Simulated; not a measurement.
## Run report: CH3ClFNSiZn, nudged elastic band

CH3ClFNSiZn, computed with RKS PBE0-D4/def2-SVP.

One setting was made poor on purpose. It belongs to a series of runs on one base structure; here: band between the two ends. Figures and captions count atoms from 1; the log counts them from 0 in places.

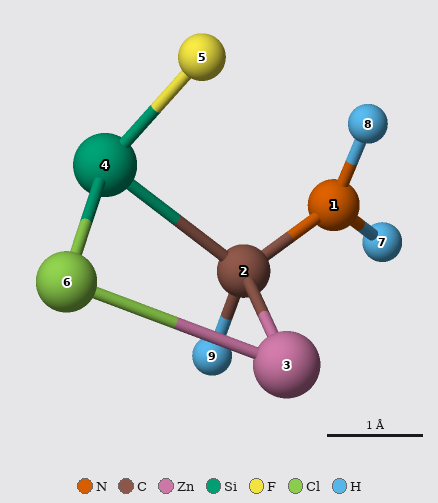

The structure as given in the input (ball-and-stick view, seen at a tilt; atoms are numbered from 1 in the order of the input). Sticks mark near contacts.

**Input**
```yaml
crystal:
  periodic: [false, false, false]
  atoms:
    - { symbol: "N", position_ang: [0.484444, -1.271186, -0.519637] }
    - { symbol: C, position_ang: [0.282606, -0.311229, 0.417668] }
    - { symbol: Zn, position_ang: [1.359383, 1.600609, 0.343901] }
    - { symbol: Si, position_ang: [-1.516347, 0.485403, 0.375929] }
    - { symbol: F, position_ang: [-1.507004, 0.738287, -1.269961] }
    - { symbol: Cl, position_ang: [-0.911803, 2.507248, 1.060231] }
    - { symbol: H, position_ang: [1.092548, -2.064486, -0.369646] }
    - { symbol: H, position_ang: [0.186018, -1.091875, -1.471657] }
    - { symbol: H, position_ang: [0.618655, -0.639172, 1.415972] }
basis:
  gaussian: { orbitals: def2-SVP }
hamiltonian:
  xc: pbe0
  dispersion: d4
neb:
  order_check: false
  images: 7
  f_tol: 0.5
  max_iterations: 60
  final_atoms:
    - { symbol: "N", position_ang: [0.48335386, -1.26335608, -0.52396054] }
    - { symbol: C, position_ang: [0.28600401, -0.31270627, 0.423206] }
    - { symbol: Zn, position_ang: [1.36800602, 1.60019675, 0.36147118] }
    - { symbol: Si, position_ang: [-1.51282399, 0.48383585, 0.38287454] }
    - { symbol: F, position_ang: [-1.50596882, 0.7181158, -1.26712207] }
    - { symbol: Cl, position_ang: [-0.91447916, 2.51472414, 1.04283871] }
    - { symbol: H, position_ang: [0.17244444, -1.07691146, -1.47066199] }
    - { symbol: H, position_ang: [1.08704466, -2.06196681, -0.38385965] }
    - { symbol: H, position_ang: [0.62491898, -0.64833292, 1.41801382] }
  initial_path:
    images:
      - { positions_ang: [[0.484444, -1.271186, -0.519637], [0.282606, -0.311229, 0.417668], [1.359383, 1.600609, 0.343901], [-1.516347, 0.485403, 0.375929], [-1.507004, 0.738287, -1.269961], [-0.911803, 2.507248, 1.060231], [1.092548, -2.064486, -0.369646], [0.186018, -1.091875, -1.471657], [0.618655, -0.639172, 1.415972]] }
      - { positions_ang: [[0.47612656, -1.34352849, -0.52094932], [0.32622485, -0.30408751, 0.36883813], [1.29443712, 1.63789036, 0.39751988], [-1.40247505, 0.53494026, 0.28533567], [-1.44234644, 0.86288122, -1.34727861], [-0.97283626, 2.45689278, 1.13177942], [1.15100972, -1.97153118, -0.52933368], [0.03230044, -1.32303497, -1.1998148], [0.62605906, -0.59682347, 1.39670331]] }
      - { positions_ang: [[0.46780912, -1.41587098, -0.52226164], [0.3698437, -0.29694602, 0.32000826], [1.22949123, 1.67517172, 0.45113875], [-1.2886031, 0.58447753, 0.19474235], [-1.37768888, 0.98747544, -1.42459623], [-1.03386952, 2.40653756, 1.20332784], [1.20947145, -1.87857635, -0.68902135], [-0.12141713, -1.55419495, -0.9279726], [0.63346313, -0.55447494, 1.37743462]] }
      - { positions_ang: [[0.45949168, -1.48821348, -0.52357397], [0.41346255, -0.28980453, 0.27117839], [1.16454535, 1.71245308, 0.50475763], [-1.17473115, 0.63401479, 0.10414902], [-1.31303132, 1.11206965, -1.50191384], [-1.09490278, 2.35618234, 1.27487626], [1.26793317, -1.78562153, -0.84870903], [-0.27513469, -1.78535492, -0.65613039], [0.64086719, -0.51212641, 1.35816593]] }
      - { positions_ang: [[0.45117424, -1.56055597, -0.52488629], [0.45708139, -0.28266304, 0.22234852], [1.09959947, 1.74973444, 0.55837651], [-1.0608592, 0.68355206, 0.01355569], [-1.24837375, 1.23666387, -1.57923146], [-1.15593604, 2.30582712, 1.34642469], [1.3263949, -1.6926667, -1.00839671], [-0.42885225, -2.0165149, -0.38428819], [0.64827125, -0.46977788, 1.33889724]] }
      - { positions_ang: [[0.45921914, -1.486256, -0.52465485], [0.41431205, -0.29017385, 0.27256289], [1.1667011, 1.71235002, 0.50915017], [-1.1738504, 0.633623, 0.10588541], [-1.31277252, 1.10702685, -1.50120411], [-1.09557182, 2.35805137, 1.27052819], [1.03790728, -1.53872789, -1.12396303], [-0.04987802, -2.02787788, -0.38418105], [0.64243318, -0.51441664, 1.35867639]] }
      - { positions_ang: [[0.46726405, -1.41195602, -0.52442342], [0.3715427, -0.29768466, 0.32277726], [1.23380274, 1.6749656, 0.45992384], [-1.28684159, 0.58369395, 0.19821512], [-1.37717129, 0.97738984, -1.42317676], [-1.0352076, 2.41027563, 1.1946317], [0.74941967, -1.38478908, -1.23952935], [0.32909621, -2.03924085, -0.38407392], [0.63659511, -0.5590554, 1.37845553]] }
      - { positions_ang: [[0.47530895, -1.33765605, -0.52419198], [0.32877336, -0.30519547, 0.37299163], [1.30090438, 1.63758117, 0.41069751], [-1.39983279, 0.5337649, 0.29054483], [-1.44157005, 0.84775282, -1.34514942], [-0.97484338, 2.46249989, 1.1187352], [0.46093205, -1.23085027, -1.35509567], [0.70807043, -2.05060383, -0.38396678], [0.63075705, -0.60369416, 1.39823468]] }
      - { positions_ang: [[0.48335386, -1.26335608, -0.52396054], [0.28600401, -0.31270627, 0.423206], [1.36800602, 1.60019675, 0.36147118], [-1.51282399, 0.48383585, 0.38287454], [-1.50596882, 0.7181158, -1.26712207], [-0.91447916, 2.51472414, 1.04283871], [0.17244444, -1.07691146, -1.47066199], [1.08704466, -2.06196681, -0.38385965], [0.62491898, -0.64833292, 1.41801382]] }
```

Launch command:
```bash
dft run input.yaml --threads 2 --pin off --max-ram 3072MiB --backend cpu --events-out ev --progress --plain --runs-dir out
```

**Output**
```
Engine: dft, x86_64-unknown-linux-gnu
Functional definition: PBE0
  parameter a = 0.25
  parameter kappa = 0.804
  parameter beta = 0.06672455060314922
  exchange = (1 - a)*pbe_x(kappa = kappa, mu = beta*pi^2/3) + a*exact_x
  correlation = pbe_c(beta = beta)
1287 factors; integrals over basis functions are off by at most 4.5e-4 eV
mean field evaluation 1: about -74065.0065 eV, gradient 6.9e1 eV
mean field evaluation 2: about -74026.5757 eV, gradient 1.3e2 eV
mean field evaluation 4: about -74076.6078 eV, gradient 1.4e1 eV
mean field evaluation 8: about -74077.0752 eV, gradient 3.6e-1 eV
mean field evaluation 16: about -74077.0755 eV, gradient 2.8e-4 eV
mean field -74077.07553188 eV, -2722.2823145513 hartree, gradient 2.5e-5 eV, S^2 0.000000; 0 other end points of the search recorded, 0 dependent functions left out
the calculation of the forces begins
reference -74077.07556609 eV, -2722.2823158085 hartree; 43, 43 occupied and 81, 81 virtual orbitals, 1287 factors
1287 factors; integrals over basis functions are off by at most 4.5e-4 eV
mean field evaluation 32: about -74077.0754 eV, gradient 6.8e-3 eV
mean field -74077.07536598 eV, -2722.2823084548 hartree, gradient 8.1e-5 eV, S^2 0.000000; 0 other end points of the search recorded, 0 dependent functions left out
[... from here on the field's lines of each further geometry are left out, up to the last ...]
NEB iter   1: max|band force component| = 5.601e1 eV/Å  barrier→ = 10.3529 eV  barrier← = 10.3528 eV  Δτ_max = 0.1991 Å  (291 SCF iters)
NEB iter   2: max|band force component| = 8.453e0 eV/Å  barrier→ = 1.4715 eV  barrier← = 1.4714 eV  Δτ_max = 0.2000 Å  (284 SCF iters)
NEB iter   3: max|band force component| = 3.854e0 eV/Å  barrier→ = 0.9386 eV  barrier← = 0.9385 eV  Δτ_max = 0.1649 Å  (238 SCF iters)
NEB iter   4: max|band force component| = 9.598e-1 eV/Å  barrier→ = 0.7660 eV  barrier← = 0.7659 eV  Δτ_max = 0.1677 Å  (236 SCF iters)
NEB iter   5: max|band force component| = 7.699e-1 eV/Å  barrier→ = 0.6931 eV  barrier← = 0.6930 eV  Δτ_max = 0.0984 Å  (240 SCF iters)
NEB iter   6: max|band force component| = 8.177e-1 eV/Å  barrier→ = 0.6452 eV  barrier← = 0.6451 eV  Δτ_max = 0.0380 Å  (241 SCF iters)
NEB iter   7: max|band force component| = 5.518e-1 eV/Å  barrier→ = 0.6296 eV  barrier← = 0.6295 eV  Δτ_max = 0.0495 Å  (249 SCF iters)
the calculation of the forces begins
reference -74077.05068216 eV, -2722.2814013411 hartree; 43, 43 occupied and 81, 81 virtual orbitals, 1287 factors
1287 factors; integrals over basis functions are off by at most 6.8e-4 eV
mean field -74076.45449359 eV, -2722.2594918151 hartree, gradient 1.2e-5 eV, S^2 0.000000; 1 other end points of the search recorded, 0 dependent functions left out
the calculation of the forces begins
reference -74076.45452928 eV, -2722.2594931267 hartree; 43, 43 occupied and 81, 81 virtual orbitals, 1287 factors
NEB iter   8: max|band force component| = 1.323e-1 eV/Å  barrier→ = 0.6211 eV  barrier← = 0.6210 eV  CI = image 4  Δτ_max = 0.0000 Å  (472 SCF iters)
```

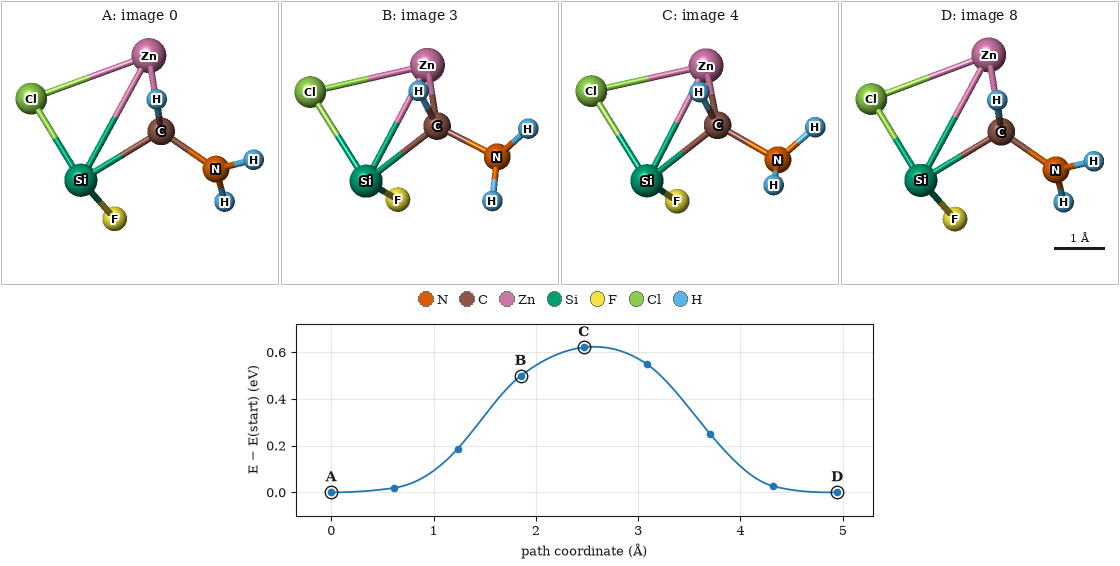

Images of the last band (counted from 0; ball-and-stick, seen at a tilt) above the energy along the path; the line is a cubic interpolation that uses the forces. The highest image is number 4, 0.621 eV above the start and 0.621 eV above the end (the climbing image); start and end have the same energy. The path is 4.94 Å long. The band converged in 8 iterations.

```
Total energy: -74076.71057230 eV, -2722.2689025343 hartree
Atom 0 at     0.478807    -1.316512    -0.702276 Å, force     0.050530     0.050043     0.079699 eV/Å
Atom 1 at     0.221892    -0.275454     0.261135 Å, force     0.051102     0.024122     0.045826 eV/Å
Atom 2 at     1.137809     1.521540     0.202563 Å, force    -0.077527    -0.049876    -0.043496 eV/Å
Atom 3 at    -1.500500     0.577527     0.067772 Å, force    -0.049950    -0.068026    -0.032034 eV/Å
Atom 4 at    -1.248851     1.362282    -1.373982 Å, force     0.039380     0.022197     0.016301 eV/Å
Atom 5 at    -0.797797     2.383803     1.316794 Å, force     0.025757     0.041528     0.029101 eV/Å
Atom 6 at     1.456932    -1.599029    -0.665087 Å, force    -0.047692    -0.045647    -0.011271 eV/Å
Atom 7 at    -0.056115    -2.151159    -0.456904 Å, force     0.004660     0.012435    -0.043288 eV/Å
Atom 8 at     0.396323    -0.549398     1.332784 Å, force     0.003740     0.013223    -0.040837 eV/Å
Dipole moment:     0.840189    -0.214201     0.246204 e Å
this run last wrote the band of iteration 8 to [file]
```

**The last band as extended XYZ (Å, eV, eV/Å)**
```
9
Properties=species:S:1:pos:R:3:forces:R:3 image=0 energy=-74077.33161
N     0.4844   -1.2712   -0.5196   -0.0005  -0.0071  -0.0031
C     0.2826   -0.3112    0.4177   -0.0100   0.0091  -0.0011
Zn    1.3594    1.6006    0.3439    0.0046   0.0033   0.0001
Si   -1.5163    0.4854    0.3759    0.0018  -0.0110   0.0131
F    -1.5070    0.7383   -1.2700    0.0028   0.0026  -0.0106
Cl   -0.9118    2.5072    1.0602    0.0008   0.0021  -0.0008
H     1.0925   -2.0645   -0.3696    0.0018  -0.0018  -0.0023
H     0.1860   -1.0919   -1.4717   -0.0008   0.0020   0.0008
H     0.6187   -0.6392    1.4160   -0.0007   0.0009   0.0039
9
Properties=species:S:1:pos:R:3:forces:R:3 image=1 energy=-74077.31216
N     0.4909   -1.3707   -0.4766    0.0079   0.0228   0.0405
C     0.2472   -0.3127    0.3413   -0.0034  -0.0106  -0.0070
Zn    1.2427    1.6194    0.1114    0.0146  -0.0018  -0.0014
Si   -1.5389    0.5013    0.2926   -0.0012   0.0000  -0.0032
F    -1.4442    1.0600   -1.2740   -0.0236  -0.0349   0.0177
Cl   -0.8975    2.3639    1.3135    0.0050   0.0162  -0.0109
H     1.1835   -2.0706   -0.2474   -0.0252  -0.0250  -0.0021
H     0.2158   -1.3204   -1.4495    0.0271   0.0400  -0.0403
H     0.5890   -0.5166    1.3714   -0.0012  -0.0068   0.0068
9
Properties=species:S:1:pos:R:3:forces:R:3 image=2 energy=-74077.14545
N     0.5343   -1.3930   -0.4728   -0.0800  -0.0310   0.1967
C     0.2498   -0.2976    0.2842    0.0088  -0.0538   0.0772
Zn    1.1631    1.6408    0.0521    0.0330   0.0618  -0.1465
Si   -1.5329    0.5170    0.1897   -0.0368   0.0029   0.0648
F    -1.3231    1.2844   -1.2799   -0.0214  -0.0714   0.0171
Cl   -0.8968    2.2739    1.4193   -0.0320  -0.0235   0.0324
H     1.3347   -1.9760   -0.2870   -0.0173  -0.2006   0.1562
H    -0.0490   -1.6707   -1.2454    0.0728   0.2314  -0.3932
H     0.6084   -0.4250    1.3227    0.0729   0.0843  -0.0048
9
Properties=species:S:1:pos:R:3:forces:R:3 image=3 energy=-74076.83291
N     0.5822   -1.2962   -0.6578    0.0539  -0.1270   0.0355
C     0.2656   -0.2660    0.2509    0.0551   0.0447   0.0547
Zn    1.1306    1.5978    0.1234   -0.0399   0.0185  -0.0856
Si   -1.5019    0.5271    0.1333   -0.0435  -0.0667   0.0382
F    -1.3060    1.3238   -1.3156    0.0082   0.0011  -0.0035
Cl   -0.8492    2.3210    1.3786   -0.0146  -0.0107   0.0372
H     1.4121   -1.8256   -0.4134   -0.0236  -0.0845   0.1554
H    -0.1764   -1.9524   -0.8293   -0.0672   0.1706  -0.2064
H     0.5317   -0.4760    1.3128    0.0716   0.0539  -0.0256
9
Properties=species:S:1:pos:R:3:forces:R:3 image=4 energy=-74076.71054
N     0.4788   -1.3165   -0.7023    0.0505   0.0500   0.0797
C     0.2219   -0.2755    0.2611    0.0511   0.0241   0.0458
Zn    1.1378    1.5215    0.2026   -0.0775  -0.0499  -0.0435
Si   -1.5005    0.5775    0.0678   -0.0500  -0.0680  -0.0320
F    -1.2489    1.3623   -1.3740    0.0394   0.0222   0.0163
Cl   -0.7978    2.3838    1.3168    0.0258   0.0415   0.0291
H     1.4569   -1.5990   -0.6651   -0.0477  -0.0456  -0.0113
H    -0.0561   -2.1512   -0.4569    0.0047   0.0124  -0.0433
H     0.3963   -0.5494    1.3328    0.0037   0.0132  -0.0408
9
Properties=species:S:1:pos:R:3:forces:R:3 image=5 energy=-74076.78232
N     0.4150   -1.3660   -0.6328    0.0539  -0.1145   0.0723
C     0.2114   -0.2832    0.2735   -0.0406   0.0495   0.0661
Zn    1.1628    1.5056    0.2269    0.0051  -0.0581   0.0295
Si   -1.5226    0.5770    0.1107   -0.0158  -0.0231  -0.0355
F    -1.3575    1.3079   -1.3647    0.0409   0.0193  -0.0302
Cl   -0.7905    2.4058    1.2882    0.0317   0.0405   0.0042
H     1.3307   -1.3707   -1.0694   -0.1324   0.0840  -0.1825
H     0.2764   -2.2754   -0.1980    0.1363   0.0479   0.0867
H     0.3627   -0.5472    1.3485   -0.0791  -0.0454  -0.0106
9
Properties=species:S:1:pos:R:3:forces:R:3 image=6 energy=-74077.08109
N     0.5006   -1.3916   -0.5115    0.0059   0.0173   0.1734
C     0.2192   -0.2990    0.2795   -0.0536   0.0910   0.1343
Zn    1.2492    1.5339    0.2223    0.0905  -0.0420   0.0798
Si   -1.5419    0.5743    0.1732    0.0161   0.0376  -0.0616
F    -1.4720    1.2468   -1.3357    0.0398  -0.0057  -0.0577
Cl   -0.8256    2.3878    1.2848   -0.0055  -0.0126  -0.0118
H     0.9488   -1.2635   -1.4032   -0.2837  -0.0040  -0.3193
H     0.6519   -2.2910   -0.0809    0.3198  -0.0522   0.0568
H     0.3584   -0.5441    1.3543   -0.1293  -0.0294   0.0061
9
Properties=species:S:1:pos:R:3:forces:R:3 image=7 energy=-74077.30524
N     0.5255   -1.3524   -0.4956   -0.0251   0.0512   0.0678
C     0.2353   -0.3095    0.3261   -0.0080   0.0315   0.0292
Zn    1.3217    1.5789    0.2598    0.0338   0.0003   0.0184
Si   -1.5360    0.5365    0.2430   -0.0160   0.0033   0.0054
F    -1.4936    1.0815   -1.3212    0.0411  -0.0237  -0.0314
Cl   -0.8818    2.3985    1.2530   -0.0088  -0.0004  -0.0039
H     0.4387   -1.2473   -1.4976   -0.0849  -0.0365  -0.0233
H     1.0116   -2.1725   -0.1625    0.0871  -0.0100  -0.0619
H     0.4671   -0.5601    1.3777   -0.0191  -0.0156  -0.0002
9
Properties=species:S:1:pos:R:3:forces:R:3 image=8 energy=-74077.33150
N     0.4834   -1.2634   -0.5240    0.0051  -0.0088   0.0139
C     0.2860   -0.3127    0.4232   -0.0069   0.0135  -0.0016
Zn    1.3680    1.6002    0.3615   -0.0010   0.0027  -0.0030
Si   -1.5128    0.4838    0.3829   -0.0074  -0.0029  -0.0068
F    -1.5060    0.7181   -1.2671    0.0022  -0.0005   0.0086
Cl   -0.9145    2.5147    1.0428    0.0081  -0.0048   0.0010
H     0.1724   -1.0769   -1.4707    0.0035   0.0012  -0.0034
H     1.0870   -2.0620   -0.3839   -0.0023   0.0029  -0.0039
H     0.6249   -0.6483    1.4180   -0.0014  -0.0031  -0.0048
```

**Key numbers**

```csv
quantity,value
outcome,converged
"highest image above the start",0.621 eV
"highest image above the end",0.621 eV
hardware,"2 threads of Intel Xeon (Granite Rapids), 16 GiB of memory available, shared host"
wall time,2.9 min (CPU time 5.6 min)
peak memory,0.36 GiB
```

A deliberately poor setting: loose force. Whether the highest image is a saddle point, and of what order, was not checked.
